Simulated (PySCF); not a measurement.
# C6H10FNSi2: what the fields show

```tsv
atom	x (Å)	y (Å)	z (Å)
C	-2.1290	-1.3071	-0.0362
C	-2.2361	0.1987	-0.2642
Si	-0.5638	1.0984	-0.1082
C	0.7607	0.3718	-1.2798
Si	1.8510	-0.7685	-0.2085
C	3.6644	-0.3723	-0.4448
N	4.7753	-0.1389	-0.5977
C	1.3151	-0.2381	1.5088
C	0.2657	0.5794	1.5242
F	-0.2442	1.0283	2.6976
H	-3.1033	-1.7809	-0.1418
H	-1.4502	-1.7620	-0.7546
H	-1.7553	-1.5185	0.9631
H	-2.6619	0.3833	-1.2513
H	-2.9400	0.6175	0.4562
H	-0.7184	2.5549	-0.1894
H	0.3171	-0.1592	-2.1181
H	1.3569	1.1716	-1.7138
H	1.7021	-2.2056	-0.4689
H	1.7887	-0.5616	2.4243
```

Geometry: GFN2-xTB.

Theory: PBE0/pcSseg-1, SCF density, gas phase, non-relativistic (PySCF 2.14.0).

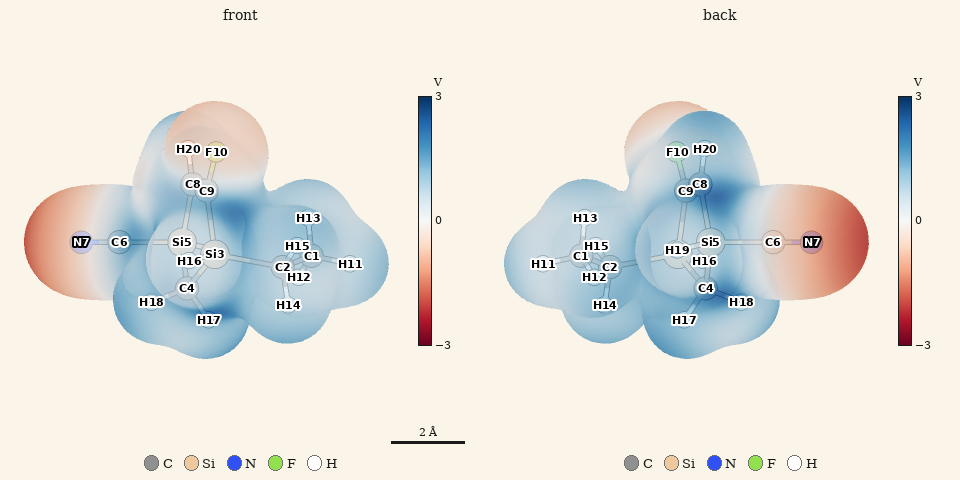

Figure 1. The electrostatic potential painted on the density surface at 0.004 e/bohr³, seen from the front and from behind; red is negative and blue positive.

Which sites attract a positive test charge, and which a negative one?

A positive charge is drawn to the negative regions and a negative charge to the positive ones. The most negative region (about −2.0 V) lies over N7, the most positive (about +2.3 V) over Si3 and Si5. N7 is a likely acceptor of a hydrogen bond.

How polar is the molecule by this calculation?

Its dipole moment is 4.55 D.

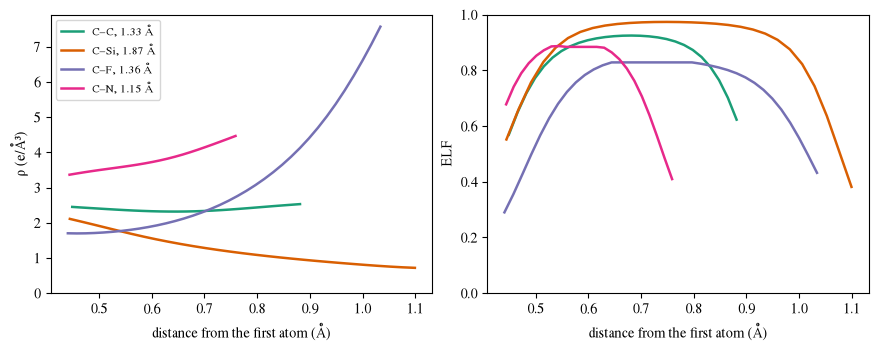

Figure 2. Total electron density and electron localisation function along straight lines between neighbouring atoms. The curves leave out the atomic cores.

What can be read from the curves?

C–C (1.33 Å): ρ is about 2.3 e/Å³ halfway; the ELF peaks at about 0.90 between the atoms (a short, multiple covalent bond).
C–Si (1.87 Å): the density is about 0.88 e/Å³ at the midpoint; the ELF peaks at about 1 between the atoms; a covalent bond.
C–F (1.36 Å): ρ is about 2.2 e/Å³ halfway, with its minimum of 1.7 e/Å³ about 0.5 Å from C; the ELF peaks at about 0.85 between the atoms, as expected for a polar covalent bond.
C–N (1.15 Å): ρ at the midpoint is about 3.7 e/Å³; the ELF peaks at about 0.90 between the atoms (a short, multiple covalent bond).

Run time: the PBE0/pcSseg-1 NMR shielding run behind this (20 atoms in its input) took 2 min of wall time on one thread of Arm Neoverse N1, with a peak memory of 1.1 GiB. The host was shared with other jobs, which can slow a run.
